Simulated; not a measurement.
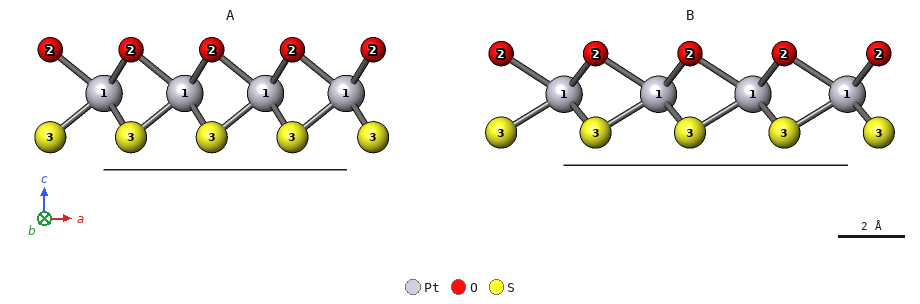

Two geometries of a slab of composition PtSO (coarse preliminary run), drawn at one scale. One is the start of a relaxation, the other its converged end. The picture is a ball-and-stick view of the 3 × 2 repeat of the cell, outlined in the plane, without the vacuum, seen along the b axis.

Method: DFT PBE+D3(BJ), scalar-relativistic, plane waves, PAW. (plane-wave cutoff 420 eV; k-point mesh 9 × 9 × 1; occupations gaussian; smearing width 0.1 eV; no spin polarisation; cell and atoms relaxed; force threshold 0.05 eV/Å; at most 80 steps)

> Which one is relaxed?

Structure B is the relaxed one. After 12 accepted moves (15 points after the start) the energy has fallen by 1.887 eV per cell of the calculation. The largest force component goes from 5.2 to 0.00056 eV/Å. At 3 points the geometry stayed and the basis and grid were re-selected for the new cell (energy shift of 0.125 eV per cell of the calculation at most each time). The atom that moves furthest relative to the cell and the layer's centre is S3 (0.14 Å along the normal (+c)). Largest moves by element: S 0.14 Å, O 0.12 Å, Pt 0.02 Å. In the plane the drawn cell goes a 8.587 → 10.043 Å (+17.0 %), b 5.725 → 6.695 Å (+17.0 %). Some distances before and after: S3–S3 2.862 → 3.348 Å, Pt1–O2 2.130 → 2.301 Å, Pt1–S3 2.130 → 2.263 Å. Bond angles that change, for instance: O2–Pt1–S3 78.2° → 64.2°, Pt1–S3–Pt1 84.4° → 95.4°, S3–Pt1–S3 84.4° → 95.4°.

Run time: the PBE+D3(BJ) cell relaxation behind this (3 atoms in its input) took 82 s (wall time) on one thread (processor not recorded). The program was a development build.
